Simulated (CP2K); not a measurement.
# C2F4O (trifluoroacetyl fluoride) at PM6

Aim: the vertical ionisation energy of C2F4O (trifluoroacetyl fluoride) at PM6, from 2 runs. 

Program for the calculation: CP2K 2026.2.

1 further run of the same task is left out (set aside as unsound or not needed).

## Step 1: The structure to begin with

The species is C2F4O (7 atoms), meant as a singlet with charge 0. SMILES: `O=C(F)C(F)(F)F`. The shape is that of a PBE0-D4/def2-TZVP optimisation.

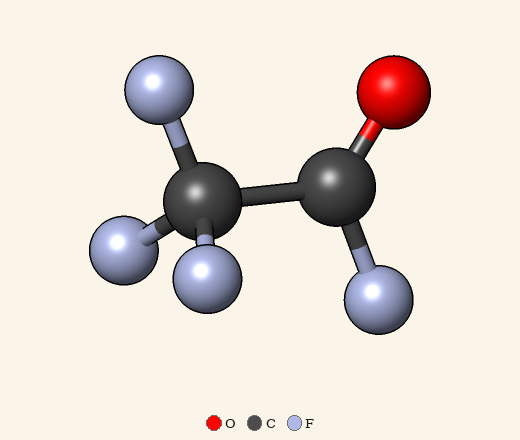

The structure, seen from a chosen angle (oxygen red, carbon dark grey, fluorine light blue).

## Step 2: The energy at PM6

Contents of job.inp:

```
&GLOBAL
    PROJECT job
    RUN_TYPE ENERGY
    PRINT_LEVEL MEDIUM
&END GLOBAL
&FORCE_EVAL
    METHOD Quickstep
    &DFT
        &QS
            METHOD PM6
            EPS_DEFAULT 1.0E-10
            &SE
                &COULOMB
                    CUTOFF [angstrom] 50
                    RC_RANGE [angstrom] 0
                &END COULOMB
                &EXCHANGE
                    CUTOFF [angstrom] 50
                    RC_RANGE [angstrom] 0
                &END EXCHANGE
            &END SE
        &END QS
        &POISSON
            PERIODIC NONE
            POISSON_SOLVER ANALYTIC
        &END POISSON
        &SCF
            SCF_GUESS ATOMIC
            EPS_SCF 1.0E-07
            MAX_SCF 100
            &DIAGONALIZATION
                ALGORITHM STANDARD
            &END DIAGONALIZATION
            &MIXING
                METHOD DIRECT_P_MIXING
                ALPHA 0.4
            &END MIXING
        &END SCF
        &PRINT
            &MOMENTS
                PERIODIC F
                REFERENCE COM
                MAX_MOMENT 1
            &END MOMENTS
            &MO ON
                ENERGIES T
                OCCUPATION_NUMBERS T
                NDIGITS 6
                &EACH
                    QS_SCF 0
                &END EACH
                ADD_LAST NUMERIC
            &END MO
            &HIRSHFELD OFF
            &END HIRSHFELD
        &END PRINT
    &END DFT
    &SUBSYS
        &CELL
            ABC 18.4 18.9 18.2
            PERIODIC NONE
        &END CELL
        &COORD
            O     10.214225     8.021125    10.140580
            C      9.242025     8.619185     9.874590
            F      8.016205     8.216285    10.179300
            C      9.171195     9.969145     9.133000
            F      8.455165     9.835565     8.020700
            F      8.588715    10.878875     9.908270
            F     10.383795    10.380885     8.819630
        &END COORD
    &END SUBSYS
&END FORCE_EVAL
```

Launch:

```console
OMP_NUM_THREADS=1 cp2k.psmp job.inp > job.out
```

Log:

```text
CP2K| version string:                                       CP2K version 2026.2
[...]
 GLOBAL| Method name                                                        CP2K
[...]
 GLOBAL| Run type                                                         ENERGY
[...]
                             - Atoms:                                          7
[...]
                             - Spherical basis functions:                     28
[...]
 Number of electrons:                                                         42
[...]
     1 P_Mix/Diag. 0.40E+00    0.0     0.63219472       -82.6660424094 -8.27E+01
[...]
    24 DIIS/Diag.  0.42E-07    0.0     0.00000003       -88.9694400477 -1.42E-14
  *** SCF run converged in    24 steps ***
  Core-core repulsion energy [eV]:                           4376.34378603665937
  Core Hamiltonian energy [eV]:                             -4036.97039318983434
  Two-electron integral energy [eV]:                        -5520.70995497570766
  Electronic energy [eV]:                                   -6797.32537067768862
  Total energy [eV]:                                        -2420.98158464102880
  Atomic reference energy [eV]:                              2410.84101030916645
  Heat of formation [kcal/mol]:                              -233.84721795051479
[...]
 SE_DIPOLE| Moment [Debye]          0.33185972      -0.36516389       0.18090391
 SE_DIPOLE| Derivative [a.u.]       0.00000000       0.00000000       0.00000000
 ENERGY| Total FORCE_EVAL ( QS ) energy [hartree]            -88.969440047707053
[...]
```

Run time: 0.28 s. Hardware: 1 thread of Arm Neoverse V1, shared host.

## Step 3: The doublet cation, same level

Contents of gas.inp:

```
&FORCE_EVAL
  METHOD QS
  &DFT
    CHARGE 1
    MULTIPLICITY 2
    UNRESTRICTED_KOHN_SHAM T
    &QS
      METHOD PM6
      EPS_DEFAULT 1.0E-10
      &SE
        &COULOMB
          CUTOFF [angstrom] 50
          RC_RANGE [angstrom] 0
        &END
        &EXCHANGE
          CUTOFF [angstrom] 50
          RC_RANGE [angstrom] 0
        &END
      &END
    &END
    &POISSON
      PERIODIC NONE
      POISSON_SOLVER ANALYTIC
    &END
    &SCF
      SCF_GUESS ATOMIC
      EPS_SCF 1.0E-07
      MAX_SCF 100
      &DIAGONALIZATION
        ALGORITHM STANDARD
      &END
      &MIXING
        METHOD DIRECT_P_MIXING
        ALPHA 0.4
      &END
    &END
    # extra output
    &PRINT
      &MOMENTS
        PERIODIC F
        REFERENCE COM
        MAX_MOMENT 1
      &END
      &MO ON
        ENERGIES T
        OCCUPATION_NUMBERS T
        NDIGITS 6
        &EACH
          QS_SCF 0
        &END
        ADD_LAST NUMERIC
      &END
      &HIRSHFELD OFF
      &END
    &END
  &END
  # structure
  &SUBSYS
    &CELL
      ABC 18.4 18.9 18.2
      PERIODIC NONE
    &END
    &COORD
      O     10.214225     8.021125    10.140580
      C      9.242025     8.619185     9.874590
      F      8.016205     8.216285    10.179300
      C      9.171195     9.969145     9.133000
      F      8.455165     9.835565     8.020700
      F      8.588715    10.878875     9.908270
      F     10.383795    10.380885     8.819630
    &END
  &END
&END

&GLOBAL
  PROJECT gas
  RUN_TYPE ENERGY
  PRINT_LEVEL MEDIUM
&END
```

Launch:

```console
OMP_NUM_THREADS=1 cp2k.psmp gas.inp > gas.out
```

Log:

```text
CP2K| version string:                                       CP2K version 2026.2
[...]
 GLOBAL| Method name                                                        CP2K
[...]
 GLOBAL| Run type                                                         ENERGY
[...]
                             - Atoms:                                          7
[...]
                             - Spherical basis functions:                     28
[...]
 Number of electrons:                                                         21
[...]
     1 P_Mix/Diag. 0.40E+00    0.0     0.33627584       -81.9140451529 -8.19E+01
[...]
    30 DIIS/Diag.  0.14E-06    0.0     0.00000004       -88.5382990026 -1.56E-13
  *** SCF run converged in    30 steps ***
  Core-core repulsion energy [eV]:                           4376.34378603665937
  Core Hamiltonian energy [eV]:                             -3944.20483917904403
  Two-electron integral energy [eV]:                        -5682.77717404910800
  Electronic energy [eV]:                                   -6785.59342620359803
  Total energy [eV]:                                        -2409.24964016693866
  Atomic reference energy [eV]:                              2410.84101030916645
  Heat of formation [kcal/mol]:                                36.69787019066553
[...]
 SE_DIPOLE| Moment [Debye]         -1.27513167       3.70713530      -1.96393111
 SE_DIPOLE| Derivative [a.u.]       0.00000000       0.00000000       0.00000000
 ENERGY| Total FORCE_EVAL ( QS ) energy [hartree]            -88.538299002623319
[...]
```

It took 0.32 s on 1 thread of Arm Neoverse V1, shared host.

## Step 4: Results

At PM6:

| quantity | value |
| --- | --- |
| singlet C2F4O: total energy | -88.96944 Eh |
| singlet C2F4O: dipole moment | 0.53 D |
| singlet C2F4O: HOMO energy | -12.39 eV |
| singlet C2F4O: heat of formation | -233.8 kcal/mol |
| doublet cation: total energy | -88.53830 Eh |
| doublet cation: HOMO energy (highest over α and β) | -19.91 eV |
| doublet cation: heat of formation | 36.7 kcal/mol |
| vertical ionisation energy (to the doublet cation) | 11.732 eV |

In words: The vertical ionisation energy comes to 11.73 eV (271 kcal/mol).
